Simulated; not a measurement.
**PS₂ (doublet): inputs that go wrong**

2 inputs are run for PS₂ (doublet) as typed; the log has to tell whether the result can be used and what must change.

Computed with an electronic-structure code, Gaussian basis. Level: the settings change from run to run.

18 further runs of the same task are left out: 5 that didn't finish, 13 set aside as unsound or not needed. Runs told in other sessions of the task aren't counted.

## Step 1: The geometry

The geometry is a PBE0/def2-TZVP stationary point (not a proven minimum).

3 atoms, charge 0, spin multiplicity 2.

Atoms are counted from 1 here; the program's logs count them from 0.

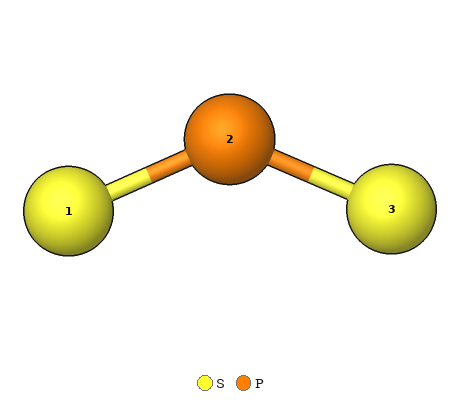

The geometry (sulfur yellow, phosphorus orange); atoms are numbered from 1 in the order of the file.

## Step 2: Input 1

Input file in.yaml:

```yaml
crystal:
  periodic: [false, false, false]
  atoms:
    - {symbol: S, position_ang: [0.000000, -0.250020, 1.750402]}
    - {symbol: P, position_ang: [0.000000, 0.517658, 0.000000]}
    - {symbol: S, position_ang: [0.000000, -0.250020, -1.750402]}
basis:
  gaussian: {orbitals: "6-31G*"}
magnetization: {spin_polarized: false, initial_magnetization: 1}
correlation: {method: fic_mrcisd_q, electrons: outside_noble_gas, diis_vectors: 2}
```

Launch:

```bash
dft run in.yaml --threads 1 --pin off --events-out ev --progress --plain --max-ram 2393MiB
```

The program printed:

```text
Error: "diis_vectors" apply only to coupled cluster; leave them out
```

It took 0.03 s on 1 thread of Arm Neoverse V1, shared host.

**Diagnosis.** The run was refused. It says: «"diis_vectors" apply only to coupled cluster».

## Step 3: Input 2

Input file in.yaml:

```yaml
crystal:
  periodic: [false, false, false]
  atoms:
    - {symbol: S, position_ang: [0.000000, -0.250020, 1.750402]}
    - {symbol: P, position_ang: [0.000000, 0.517658, 0.000000]}
    - {symbol: S, position_ang: [0.000000, -0.250020, -1.750402]}
basis:
  gaussian: {orbitals: cc-pVDZ}
magnetization: {spin_polarized: false, initial_magnetization: 1}
correlation: {method: sc_nevpt2, electrons: valence}
accuracy: high
```

The command is unchanged.

The program printed:

```text
Error: this correlation method needs an active space: name one as the reference
```

Run time: 0.03 s. Hardware: 1 thread of Arm Neoverse V1, shared host.

What is wrong: The run was refused. This method needs an active space and has none. To mend it, add an active_space block.

## Step 4: Summary

```
input                  level    ended                                           cause    time
    1  'fic_mrcisd_q'/6-31G*  refused    "diis_vectors" apply only to coupled cluster  0.03 s
    2    'sc_nevpt2'/cc-pVDZ  refused  this method needs an active space and has none  0.03 s
```

2 refused.
